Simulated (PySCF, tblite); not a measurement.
# C₃H₁₅GeNSi₂: geometry, infrared bands and NMR shifts

What infrared bands and NMR shifts should C₃H₁₅GeNSi₂ (`CC[N]([SiH3])[Ge@H]([CH3])[SiH3]`) show?

Computed with tblite 0.8.0 and PySCF 2.14.0, with density-fitted response routines of our own, on a single molecule in the gas phase. Atoms are numbered from 0 throughout.

## (1) Starting geometry

22 atoms, charge 0, multiplicity 1; geometry from: force field or distance geometry start.

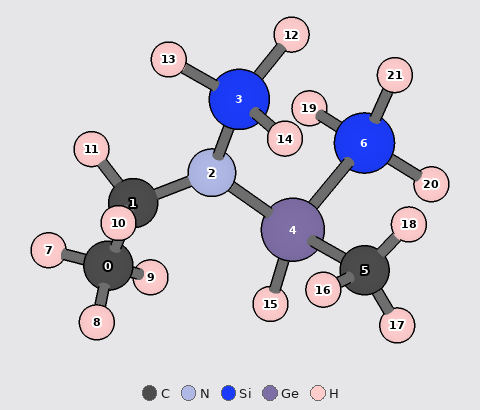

As it starts; carbon dark grey, nitrogen light blue, silicon blue, germanium purple, hydrogen pink, atoms numbered.

## (2) Geometry optimisation with GFN2-xTB

The job: settings as JSON, then the geometry in Å.

```
{"job": {"kind": "relax", "xc": "GFN2-xTB", "basis": "xTB"}, "charge": 0, "multiplicity": 1}
C      2.341300     1.080800    -0.728000
C      1.742100     0.689300     0.567700
N      0.549400    -0.032700     0.586100
Si    -0.130300    -0.479900     2.120100
Ge    -0.572900     0.000500    -0.826200
C     -2.168900     1.041100    -0.335400
Si    -1.182200    -2.191800    -1.315500
H      3.440900     0.844900    -0.759700
H      2.278700     2.204700    -0.773900
H      1.900800     0.631600    -1.615600
H      1.642100     1.580500     1.241800
H      2.515600     0.034800     1.088900
H     -0.710900    -1.843400     2.146600
H      0.844600    -0.394600     3.233700
H     -1.222300     0.473800     2.464400
H     -0.071600     0.622300    -2.123600
H     -1.783400     1.905800     0.253600
H     -2.642100     1.447800    -1.266500
H     -2.892100     0.418100     0.191400
H      0.017200    -2.984100    -1.580000
H     -2.094000    -2.259600    -2.450300
H     -1.812400    -2.770400    -0.120200
```

Started as:

```sh
$ OMP_NUM_THREADS=1 python probes_run.py task.json out
```

The driver reads the jobs from task.json and runs them one after another.

What it wrote:

```text
step      E/eV     max force
  0    -608.88171    3.432
  1    -609.16704    1.215
  2    -609.23683    0.573
  3    -609.28917    0.432
  4    -609.32680    0.471
  5    -609.35790    0.555
  6    -609.38344    0.394
  7    -609.40478    0.313
  8    -609.42208    0.280
  9    -609.43771    0.401
 10    -609.45293    0.347
 11    -609.46573    0.232
 12    -609.47604    0.240
 13    -609.48428    0.209
 14    -609.49087    0.210
 15    -609.49643    0.168
 16    -609.50155    0.176
 17    -609.50726    0.195
 18    -609.51419    0.215
 19    -609.52173    0.174
 20    -609.52873    0.163
 21    -609.53531    0.212
 22    -609.54262    0.227
 23    -609.55097    0.240
 24    -609.55997    0.286
 25    -609.56920    0.285
 26    -609.57899    0.235
 27    -609.58897    0.268
 28    -609.59809    0.255
 29    -609.60510    0.220
 30    -609.59007    0.584
 31    -609.61299    0.189
 32    -609.61626    0.175
 33    -609.62780    0.185
 34    -609.63065    0.152
 35    -609.63841    0.141
 36    -609.64174    0.136
 37    -609.64640    0.177
 38    -609.64923    0.137
 39    -609.65165    0.093
 40    -609.65325    0.099
 41    -609.65473    0.098
 42    -609.65601    0.090
 43    -609.65717    0.107
 44    -609.65817    0.093
 45    -609.65907    0.072
 46    -609.65990    0.076
 47    -609.66074    0.077
 48    -609.66173    0.090
 49    -609.66314    0.093
 50    -609.66477    0.106
 51    -609.66621    0.090
 52    -609.66764    0.085
 53    -609.66931    0.102
 54    -609.67148    0.133
 55    -609.67409    0.142
 56    -609.67689    0.156
 57    -609.67974    0.128
 58    -609.68280    0.145
 59    -609.68619    0.178
 60    -609.68963    0.142
 61    -609.69268    0.146
 62    -609.69421    0.160
 63    -609.69761    0.190
 64    -609.70056    0.158
 65    -609.70850    0.217
 66    -609.71085    0.162
 67    -609.71341    0.104
 68    -609.71641    0.114
 69    -609.71803    0.126
 70    -609.71987    0.097
 71    -609.72140    0.068
 72    -609.72207    0.070
 73    -609.72345    0.076
 74    -609.72469    0.072
 75    -609.72593    0.065
 76    -609.72687    0.075
 77    -609.72764    0.078
 78    -609.72840    0.070
 79    -609.72918    0.061
 80    -609.73052    0.083
 81    -609.73156    0.109
 82    -609.73344    0.096
 83    -609.73480    0.060
 84    -609.73584    0.064
 85    -609.73678    0.085
 86    -609.73807    0.107
 87    -609.73981    0.102
 88    -609.74189    0.110
 89    -609.74413    0.123
 90    -609.74525    0.168
 91    -609.74834    0.109
 92    -609.75016    0.076
 93    -609.75225    0.099
 94    -609.75405    0.138
 95    -609.75686    0.157
 96    -609.76009    0.172
 97    -609.76529    0.190
 98    -609.76978    0.179
 99    -609.77408    0.216
100    -609.75873    0.488
101    -609.77903    0.143
102    -609.78155    0.107
103    -609.78039    0.363
104    -609.78709    0.087
105    -609.78876    0.095
106    -609.79119    0.277
107    -609.79517    0.121
108    -609.79844    0.103
109    -609.80725    0.154
110    -609.80981    0.193
111    -609.81238    0.136
112    -609.81637    0.125
113    -609.81885    0.167
114    -609.82208    0.149
115    -609.82603    0.129
116    -609.82906    0.119
117    -609.83244    0.128
118    -609.83563    0.131
119    -609.83910    0.166
120    -609.84121    0.309
121    -609.84644    0.171
122    -609.84964    0.088
123    -609.85334    0.112
124    -609.85693    0.171
125    -609.85993    0.124
126    -609.86195    0.089
127    -609.86316    0.079
128    -609.86440    0.095
129    -609.86574    0.083
130    -609.86716    0.071
131    -609.86832    0.087
132    -609.86923    0.059
133    -609.86978    0.052
134    -609.87015    0.047
135    -609.87053    0.040
136    -609.87099    0.042
137    -609.87144    0.054
138    -609.87185    0.048
139    -609.87225    0.037
140    -609.87264    0.043
141    -609.87295    0.034
142    -609.87313    0.031
143    -609.87325    0.025
144    -609.87338    0.031
145    -609.87353    0.030
146    -609.87370    0.029
147    -609.87388    0.031
148    -609.87407    0.029
149    -609.87430    0.033
150    -609.87451    0.039
151    -609.87469    0.035
152    -609.87484    0.030
153    -609.87499    0.036
154    -609.87518    0.036
155    -609.87539    0.041
156    -609.87561    0.035
157    -609.87584    0.032
158    -609.87609    0.035
159    -609.87637    0.038
160    -609.87671    0.047
161    -609.87708    0.039
162    -609.87750    0.036
163    -609.87791    0.036
164    -609.87828    0.038
165    -609.87857    0.031
166    -609.87882    0.035
167    -609.87907    0.036
168    -609.87928    0.046
169    -609.87947    0.038
170    -609.87959    0.017
171    -609.87966    0.018
172    -609.87973    0.018
173    -609.87982    0.025
174    -609.87991    0.021
175    -609.88001    0.018
176    -609.88009    0.016
177    -609.88015    0.012
178    -609.88020    0.013
179    -609.88024    0.015
180    -609.88030    0.017
181    -609.88037    0.017
182    -609.88044    0.018
183    -609.88050    0.021
184    -609.88056    0.020
185    -609.88066    0.021
186    -609.88077    0.025
187    -609.88088    0.023
188    -609.88097    0.021
189    -609.88109    0.025
190    -609.88125    0.032
191    -609.88148    0.040
192    -609.88175    0.034
193    -609.88196    0.028
194    -609.88208    0.027
195    -609.88224    0.024
196    -609.88240    0.030
197    -609.88258    0.026
198    -609.88274    0.029
199    -609.88289    0.029
200    -609.88303    0.037
201    -609.88320    0.040
202    -609.88338    0.034
203    -609.88355    0.021
204    -609.88371    0.028
205    -609.88393    0.034
206    -609.88421    0.042
207    -609.88455    0.052
208    -609.88479    0.037
209    -609.88514    0.025
210    -609.88539    0.033
211    -609.88564    0.033
212    -609.88604    0.042
213    -609.88648    0.053
214    -609.88708    0.081
215    -609.88771    0.084
216    -609.88843    0.069
217    -609.88908    0.058
218    -609.88967    0.066
219    -609.89005    0.056
220    -609.89051    0.060
221    -609.89089    0.049
222    -609.89120    0.042
223    -609.89147    0.030
224    -609.89167    0.034
225    -609.89184    0.026
226    -609.89194    0.022
227    -609.89202    0.022
228    -609.89212    0.027
229    -609.89227    0.035
230    -609.89247    0.034
231    -609.89270    0.031
232    -609.89295    0.036
233    -609.89318    0.035
234    -609.89339    0.038
235    -609.89356    0.028
236    -609.89371    0.030
237    -609.89386    0.033
238    -609.89410    0.045
239    -609.89439    0.042
240    -609.89471    0.031
241    -609.89501    0.032
242    -609.89531    0.048
243    -609.89567    0.055
244    -609.89606    0.053
245    -609.89643    0.042
246    -609.89675    0.044
247    -609.89706    0.041
248    -609.89738    0.049
249    -609.89781    0.051
250    -609.89837    0.067
251    -609.89899    0.081
252    -609.89957    0.072
253    -609.90006    0.048
254    -609.90040    0.036
255    -609.90068    0.037
256    -609.90091    0.041
257    -609.90116    0.035
258    -609.90138    0.027
259    -609.90162    0.034
260    -609.90185    0.040
261    -609.90208    0.030
262    -609.90231    0.026
263    -609.90256    0.030
264    -609.90283    0.031
265    -609.90304    0.029
266    -609.90315    0.023
267    -609.90321    0.013
268    -609.90327    0.013
269    -609.90332    0.014
270    -609.90336    0.015
271    -609.90340    0.013
272    -609.90344    0.014
273    -609.90349    0.018
274    -609.90356    0.018
275    -609.90363    0.018
276    -609.90370    0.021
277    -609.90377    0.018
278    -609.90386    0.022
279    -609.90396    0.021
280    -609.90407    0.021
281    -609.90416    0.021
282    -609.90424    0.020
283    -609.90431    0.022
284    -609.90439    0.027
285    -609.90446    0.022
286    -609.90452    0.018
287    -609.90456    0.013
288    -609.90458    0.010
```

Step by step: (not every step is listed)

```csv
step,energy from step 0 (eV),largest force (eV/Å)
0,0.0000,3.4323
1,-0.2853,1.2150
2,-0.3551,0.5727
3,-0.4075,0.4321
4,-0.4451,0.4713
5,-0.4762,0.5550
6,-0.5017,0.3940
7,-0.5231,0.3134
8,-0.5404,0.2799
35,-0.7567,0.1410
62,-0.8125,0.1598
89,-0.8624,0.1228
116,-0.9474,0.1188
143,-0.9915,0.0245
170,-0.9979,0.0175
197,-1.0009,0.0260
224,-1.0100,0.0344
251,-1.0173,0.0811
278,-1.0222,0.0217
283,-1.0226,0.0223
284,-1.0227,0.0273
285,-1.0227,0.0223
286,-1.0228,0.0180
287,-1.0228,0.0133
288,-1.0229,0.0097
```

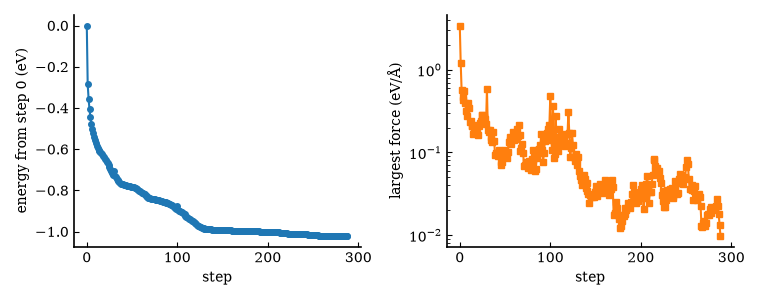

Energy and largest force along the relaxation.

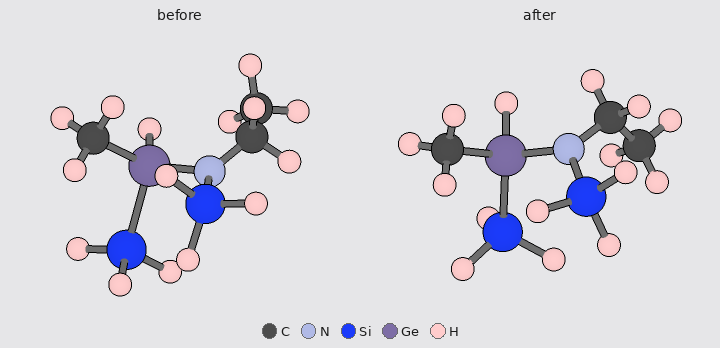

Before and after, at one scale.

Close pairs (by a distance rule), those that changed most:

```
   bond  before (Å)  after (Å)  change (Å)
 N2–Ge4       1.804      1.867      +0.062
  C1–N2       1.394      1.447      +0.053
 C1–H11       1.139      1.094      -0.045
  C0–C1       1.480      1.525      +0.045
  C0–H7       1.125      1.088      -0.037
  C0–H8       1.127      1.091      -0.036
 C5–H17       1.121      1.088      -0.033
Ge4–Si6       2.327      2.358      +0.030
```

The end geometry stands in the next job.

## (3) Infrared spectrum with GFN2-xTB

The job: settings as JSON, then the geometry in Å.

```
{"job": {"kind": "ir", "xc": "GFN2-xTB", "basis": "xTB"}, "charge": 0, "multiplicity": 1}
C      2.509101     0.165107    -0.386784
C      1.576423     1.164659     0.289309
N      0.293619     0.602038     0.652351
Si     0.193943    -0.341884     2.087026
Ge    -0.936102     0.339025    -0.727104
C     -2.700605     0.893947    -0.013621
Si    -0.866811    -1.834322    -1.638074
H      3.458309     0.637740    -0.629053
H      2.053830    -0.202972    -1.307193
H      2.691388    -0.678992     0.274176
H      1.403444     2.004340    -0.394297
H      2.059993     1.555360     1.190104
H     -1.227108    -0.452993     2.415253
H      0.744469    -1.704939     1.955089
H      0.948999     0.381134     3.111749
H     -0.497808     1.441928    -1.703629
H     -2.629839     1.856049     0.486336
H     -3.423237     0.979141    -0.822004
H     -3.079507     0.167168     0.699954
H      0.260030    -2.610090    -1.117017
H     -0.741572    -1.784405    -3.097363
H     -2.101368    -2.557655    -1.326057
```

What it wrote:

```text
mode    cm-1     km/mol
  1     -30.0      0.05
  2      40.9      0.38
  3      67.6      0.09
  4      75.9      0.27
  5      98.4      0.52
  6     106.1      0.25
  7     118.9      1.75
  8     142.7      0.67
  9     176.4      8.53
 10     195.7      5.39
 11     220.1      0.34
 12     303.6      7.78
 13     352.3      0.47
 14     420.0     10.65
 15     448.8     25.64
 16     456.7     23.47
 17     463.4      8.73
 18     564.1     25.04
 19     582.2     92.88
 20     599.6    154.16
 21     610.2     35.65
 22     684.4    328.30
 23     743.5     50.63
 24     755.3    559.58
 25     779.0    129.03
 26     782.7    142.62
 27     786.4     94.00
 28     806.1    195.51
 29     810.1     60.78
 30     817.0     35.94
 31     829.9    407.99
 32     878.0    176.23
 33     978.1     35.49
 34    1076.8      8.04
 35    1139.4     57.86
 36    1177.7    123.28
 37    1278.6     10.20
 38    1316.4      4.73
 39    1338.5     13.86
 40    1395.3      7.72
 41    1460.3      0.82
 42    1464.5      0.73
 43    1485.0      0.77
 44    1488.3      3.34
 45    1495.6      1.37
 46    1750.6    540.65
 47    2126.9    330.34
 48    2236.9    426.82
 49    2238.7     98.38
 50    2243.5     57.03
 51    2249.3    288.35
 52    2252.3    606.11
 53    2899.3     50.83
 54    2929.1     61.69
 55    2988.0     64.74
 56    3007.3     31.43
 57    3015.7     25.13
 58    3018.6     20.08
 59    3027.0     41.30
 60    3032.7     33.83
```

Which atoms move in the most intense modes:

```csv
cm⁻¹,km/mol,atoms
684,328.3,H15 73 %
755,559.6,"H14 27 %, H12 27 %, H16 13 %"
830,408.0,"H12 26 %, H13 25 %, H14 17 %"
1751,540.6,H15 98 %
2127,330.3,H13 95 %
2237,426.8,"H20 77 %, H14 18 %"
2249,288.4,"H19 36 %, H12 34 %, H21 11 %"
2252,606.1,"H19 55 %, H12 24 %, H21 18 %"
```

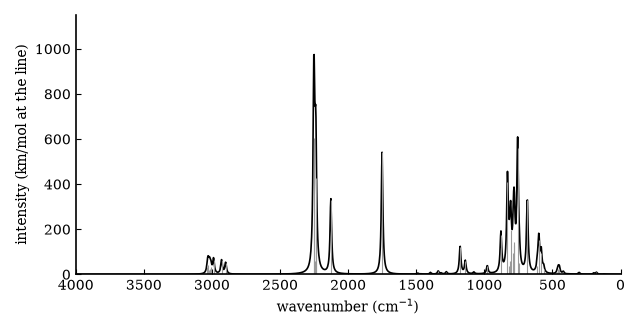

The infrared spectrum from these modes, unscaled. Lines are broadened to a width of 14 cm⁻¹ (Lorentzian).

## (4) Nuclear shieldings: PBE0/pcSseg-1

The job, as its differences from that of step 3:

```diff
@@ -1,2 +1,2 @@
-{"job": {"kind": "ir", "xc": "GFN2-xTB", "basis": "xTB"}, "charge": 0, "multiplicity": 1}
+{"job": {"kind": "nmr", "xc": "PBE0", "basis": "pcSseg-1"}, "charge": 0, "multiplicity": 1}
 C      2.509101     0.165107    -0.386784
```

Method: GIAO PBE0/pcSseg-1 NMR shielding, non-relativistic, gas phase.

What it wrote:

```text
coarse grid: 77984 points
cycle   1  E = -2833.0109394612  dE = -4.181e-01  |g| = 9.819e-01  |ddm| = 4.154e+00
cycle   2  E = -2832.9173181303  dE =  9.362e-02  |g| = 1.144e+00  |ddm| = 1.389e+00
cycle   3  E = -2833.1042158474  dE = -1.869e-01  |g| = 2.069e-01  |ddm| = 1.034e+00
cycle   4  E = -2833.1126737033  dE = -8.458e-03  |g| = 7.356e-02  |ddm| = 2.382e-01
cycle   5  E = -2833.1136588482  dE = -9.851e-04  |g| = 1.002e-02  |ddm| = 7.296e-02
cycle   6  E = -2833.1136829820  dE = -2.413e-05  |g| = 3.012e-03  |ddm| = 1.375e-02
cycle   7  E = -2833.1136851748  dE = -2.193e-06  |g| = 6.184e-04  |ddm| = 3.006e-03
final grid: 162088 points
cycle   8  E = -2833.1138285294  dE = -1.602e-07  |g| = 6.880e-04  |ddm| = 3.190e-03
cycle   9  E = -2833.1138284767  dE =  5.270e-08  |g| = 8.363e-04  |ddm| = 1.439e-03
cycle  10  E = -2833.1138286523  dE = -1.756e-07  |g| = 6.459e-05  |ddm| = 7.436e-04
cycle  11  E = -2833.1138286531  dE = -8.313e-10  |g| = 2.206e-05  |ddm| = 8.410e-05
converged SCF energy = -2833.1138286531

GIAO shielding tensors (ppm)
atom      isotropic    diamagn.    paramagn.     s11        s22        s33       span
  0 C      165.976     250.515     -84.539    151.575    164.567    181.786     30.212
  1 C      131.910     243.101    -111.191    112.348    114.496    168.886     56.538
  2 N      236.759     334.214     -97.455    197.384    242.934    269.958     72.574
  3 Si     405.050     883.413    -478.363    348.079    381.872    485.200    137.121
  4 Ge    1365.548    2760.270   -1394.722   1253.544   1305.293   1537.807    284.263
  5 C      184.317     251.309     -66.992    168.211    190.347    194.395     26.183
  6 Si     461.495     881.247    -419.752    442.092    463.324    479.069     36.977
  7 H       30.754      29.077       1.677     26.510     27.137     38.615     12.105
  8 H       30.766      32.544      -1.778     25.929     32.162     34.207      8.278
  9 H       30.386      31.658      -1.272     26.618     29.532     35.007      8.388
 10 H       28.523      31.578      -3.055     23.168     28.109     34.291     11.123
 11 H       28.524      31.132      -2.608     23.194     27.587     34.791     11.598
 12 H       27.170      32.707      -5.537     22.434     27.063     32.014      9.580
 13 H       26.759      31.719      -4.960     22.917     24.873     32.488      9.571
 14 H       27.166      31.388      -4.222     23.692     24.634     33.170      9.478
 15 H       26.728      31.942      -5.213     20.778     22.780     36.628     15.850
 16 H       31.085      30.949       0.136     26.043     28.361     38.851     12.808
 17 H       31.447      29.401       2.046     26.266     27.965     40.111     13.845
 18 H       30.688      31.757      -1.069     25.746     28.842     37.477     11.731
 19 H       27.986      29.791      -1.805     23.848     27.336     32.774      8.927
 20 H       28.092      28.951      -0.860     24.410     25.451     34.414     10.004
 21 H       28.179      29.368      -1.189     24.132     26.185     34.220     10.088
```

It took 1.7 min on 1 thread of Arm Neoverse N1, shared host; peak memory 1.1 GiB.

Shifts follow as δ = σ(reference) − σ, with reference shieldings (ppm) from runs at the same level and on the same kind of geometry: 1H TMS 31.72, 13C TMS 186.9, 29Si TMS 349.2, 15N NH3 267.7, 73Ge GeMe4 1331. The references are single molecules in the gas phase, so shifts against H2O, NH3, PH3, H3PO4 or CFCl3 are not on the usual liquid scales and can be off by tens of ppm. Atoms listed in one row are averaged.

| atoms | environment | σ (ppm) | δ (ppm) |
| --- | --- | --- | --- |
| C1 | sp3 CH2 bonded to N | 131.9 | 55.0 |
| C0 | methyl carbon | 166.0 | 20.9 |
| C5 | methyl carbon bonded to Ge | 184.3 | 2.6 |
| H15 | hydrogen on a germanium bonded to C, N, Si | 26.73 | 4.99 |
| H12, H13, H14 | hydrogen on a silicon bonded to N | 27.03 | 4.69 |
| H19, H20, H21 | hydrogen on a silicon bonded to Ge | 28.09 | 3.63 |
| H10 | hydrogen on an sp3 CH2 bonded to N | 28.52 | 3.19 |
| H11 | hydrogen on an sp3 CH2 bonded to N | 28.52 | 3.19 |
| H7, H8, H9 | hydrogen on a methyl carbon | 30.64 | 1.08 |
| H16, H17, H18 | hydrogen on a methyl carbon bonded to Ge | 31.07 | 0.64 |
| N2 | nitrogen bonded to C, Ge, Si | 236.8 | 31.0 |
| Si3 | silicon bonded to N, 3 H | 405.1 | -55.9 |
| Si6 | silicon bonded to Ge, 3 H | 461.5 | -112.3 |
| Ge4 | germanium bonded to C, N, Si, H | 1366 | -35 |

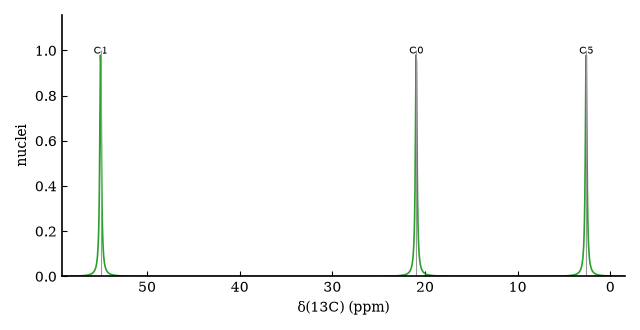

13C lines at the computed shifts, without couplings. Lines are broadened to a width of 0.21 ppm (Lorentzian).

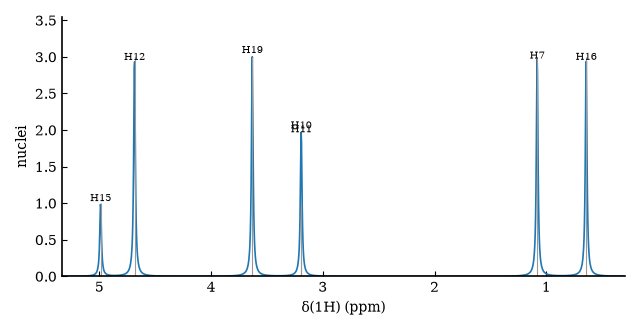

1H lines at the computed shifts, without couplings. Lines are broadened to a width of 0.02 ppm (Lorentzian).

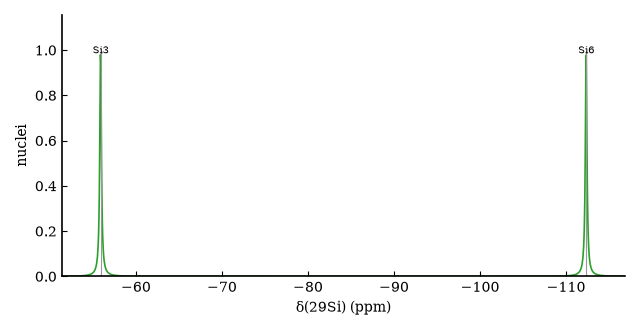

29Si lines at the computed shifts, without couplings. Lines are broadened to a width of 0.23 ppm (Lorentzian).

Charges from the same density, by scheme (e):

```csv
atoms,Mulliken,IAO,Hirshfeld,ESP fit
C0,-0.29,-0.42,-0.12,-0.20
C1,-0.03,-0.13,-0.03,0.09
N2,-0.97,-0.72,-0.26,-0.52
Si3,0.62,0.72,0.32,0.42
Ge4,0.32,0.61,0.33,0.53
C5,-0.52,-0.67,-0.20,-0.71
Si6,0.35,0.27,0.21,0.17
```

Mulliken charges:

C0 -0.29; C1 -0.03; N2 -0.97; Si3 0.62; Ge4 0.32; C5 -0.52; Si6 0.35; H7 0.11; H8 0.12; H9 0.12; H10 0.12; H11 0.12; H12 -0.11; H13 -0.10; H14 -0.11; H15 0.00; H16 0.14; H17 0.14; H18 0.14; H19 -0.05; H20 -0.06; H21 -0.06

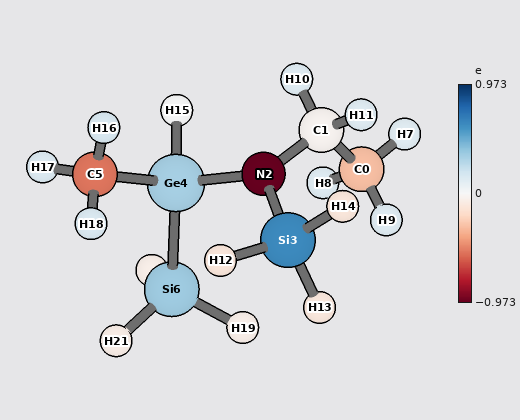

Mulliken charges, as colours on the atoms.

Mayer bond orders: C0–C1 1.05, C1–N2 0.94, N2–Si3 0.97, N2–Ge4 0.76, Ge4–C5 1.02, Ge4–Si6 0.89.

## (5) Results

| quantity | value |
| --- | --- |
| strongest single infrared mode (GFN2-xTB) | 2252 cm⁻¹, 606 km/mol |
| zero-point energy (GFN2-xTB) | 101.3 kcal/mol |
| 13C shifts against TMS (PBE0/pcSseg-1) | 55.0, 20.9, 2.6 ppm |
| 1H shifts against TMS (PBE0/pcSseg-1, means over atoms taken as alike) | 4.99, 4.69, 3.63, 3.19, 3.19, 1.08, 0.64 ppm |
| 15N shifts against NH3 (PBE0/pcSseg-1) | 31.0 ppm |
| 29Si shifts against TMS (PBE0/pcSseg-1) | -55.9, -112.3 ppm |
| 73Ge shifts against GeMe4 (PBE0/pcSseg-1) | -35 ppm |

What this shows: Over 288 steps the energy fell by 1.023 eV; of the close pairs, N2–Ge4 changed most, 1.804 to 1.867 Å. The lowest mode is imaginary (30i cm⁻¹), so the xTB geometry is not a minimum. Unscaled tight-binding wavenumbers are off by several per cent, some by more. Its intensities can rank the bands wrongly. C1 (sp3 CH2 bonded to N) lies farthest downfield among carbon, at 55.0 ppm; pulled downfield by the heteroatom. At PBE0/pcSseg-1: Shielding is most anisotropic at Ge4 (span 284 ppm, paramagnetic term -1395 ppm). Spin-orbit coupling is left out, which matters for shieldings and couplings at and beside the heavy atoms.
